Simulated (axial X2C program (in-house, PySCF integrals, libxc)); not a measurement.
## Relativistic diatomic calculation, with input and output: PbGe

System: PbGe, single determinant with Ω = 1.
Method: HF, two-component X2C with atomic mean-field Coulomb and Gaunt terms, Pb dyall-cv3z, Ge dyall-cv3z (cores contracted) (axial X2C program (in-house, PySCF integrals, libxc)).

**Input**
```
{"zs": [82, 32], "q": 0, "bas": ["dyall-cv3z", "dyall-cv3z"], "levels": ["PBE0", "HF", "r2SCAN0"], "cc": true, "r0": 2.65, "thr": -1.0, "nmax": 90, "npts": 10, "nst": 2, "ntry": 6}
```

The line is the task of a batch: nuclear charges, charge, bases, the levels to run, a first guess of the distance and further settings. This report covers HF with spin-orbit coupling. The log is that of the reference distance 2.619 Å.

Launched within a batch (the task file carries these settings):
```bash
python <driver script> task.json out
```

**The program's output**
```
two-component X2C + atomic mean field  HF
basis functions 270  fitting functions 1474  grid points 5803
iter        total energy     max residual
   1     -22982.564073780     1.04e+00
   2     -22982.616160541     1.55e-02
   3     -22982.618606015     5.17e-02
   4     -22982.619647018     1.55e-02
   5     -22982.620243595     1.02e-02
   6     -22982.620846480     2.10e-02
   7     -22982.621116104     1.25e-02
   8     -22982.621378063     2.73e-03
   9     -22982.621536258     9.58e-03
  10     -22982.621716614     1.02e-02
  11     -22982.621846091     4.16e-03
  12     -22982.621914650     1.45e-03
  13     -22982.621937266     2.50e-03
  14     -22982.621946057     1.08e-03
  15     -22982.621951718     5.00e-04
  16     -22982.621955140     1.03e-03
  17     -22982.621956574     5.66e-04
  18     -22982.621956920     7.02e-05
  19     -22982.621956966     4.76e-05
  20     -22982.621956973     3.08e-05
  21     -22982.621956976     3.89e-06
  22     -22982.621956976     7.58e-06
  23     -22982.621956976     4.71e-06
  24     -22982.621956977     6.13e-07
converged
one-electron -32538.92470839  Coulomb 9514.81736584  exact exchange -467.78727280  xc functional 0.00000000  nuclear repulsion 530.18747669  atomic mean-field constant -20.91481832
correlated 8  virtual 300  natural virtual 90  E(MP2) -0.120563852  MP2 remainder -0.004225245
iter   CCSD correlation   residual
   1     -0.133361221   1.24e-01
   2     -0.140452632   5.85e-02
   3     -0.141766769   3.16e-02
   4     -0.142839409   2.14e-02
   5     -0.143262523   1.21e-02
   6     -0.143451140   6.50e-03
   7     -0.143548835   3.96e-03
   8     -0.143554742   2.35e-03
   9     -0.143568936   1.30e-03
  10     -0.143575757   6.57e-04
  11     -0.143580905   3.61e-04
  12     -0.143581194   2.32e-04
  13     -0.143581947   1.39e-04
  14     -0.143582128   7.58e-05
  15     -0.143582587   4.19e-05
  16     -0.143582986   2.52e-05
  17     -0.143583283   1.60e-05
  18     -0.143583561   1.08e-05
  19     -0.143583754   7.17e-06
  20     -0.143583866   4.50e-06
  21     -0.143583897   2.75e-06
  22     -0.143583915   1.79e-06
(T) -0.007452856176765026  T1 0.0845  D1 0.2037  max T2 0.078
```

**The points of the curve**

```tsv
R (Å)	E (hartree)	dipole (D; origin at the first atom, positive when the second is positive)	highest filled (eV)	lowest empty (eV)
2.462	−22982.615023	−1.23	−7.44	−0.15
2.540	−22982.619455	−1.39	−7.36	−0.12
2.619	−22982.621957	−1.60	−7.31	−0.10
2.711	−22982.623053	−1.87	−7.24	−0.08
2.802	−22982.622744	−2.13	−7.15	−0.07
```

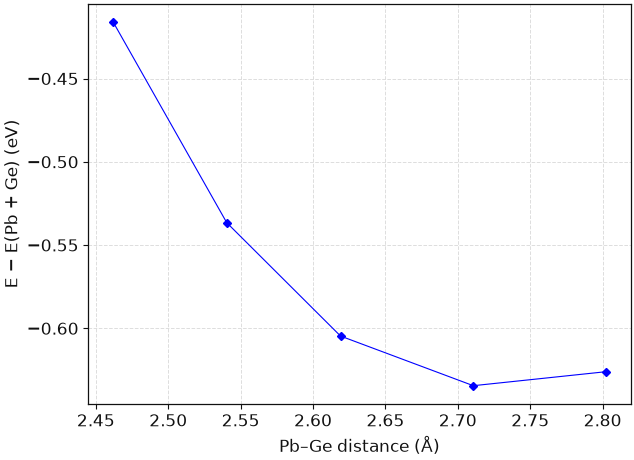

**Figure 1.** Energy at 5 bond lengths, for one set of occupations held fixed; the line joins the points. The lowest point is at 2.71 Å; the points are too few or too rough near it for spectroscopic constants. The lowest point lies 0.63 eV below Pb + Ge.

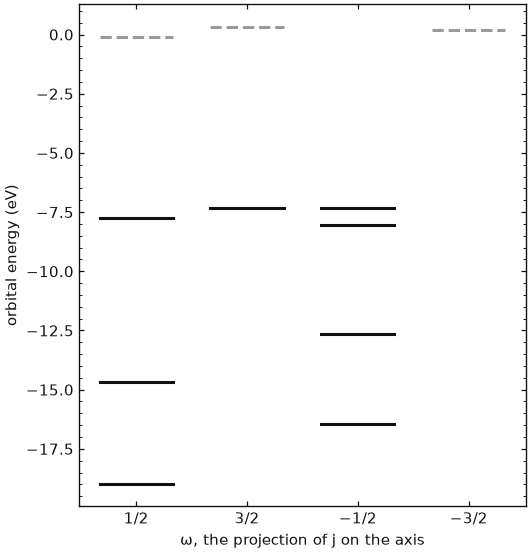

**Figure 2.** Orbital energies near the frontier at 2.62 Å, filled (solid) and empty (dashed). The highest filled spinor (−1/2; 50 % Ge p, 40 % Pb p) lies at −7.31 eV, the lowest empty one (1/2; 73 % Pb p, 24 % Ge p) at −0.10 eV.

**Summary**

- outcome: converged
- hardware: 1 thread of AMD EPYC (Zen 4), 24 GiB of memory available, shared host
- wall time: 17 s
- peak memory: 0.69 GiB

**Notes**

Hartree–Fock lacks correlation, so it usually binds too weakly. Limits: 5 of the 10 points asked for were kept.
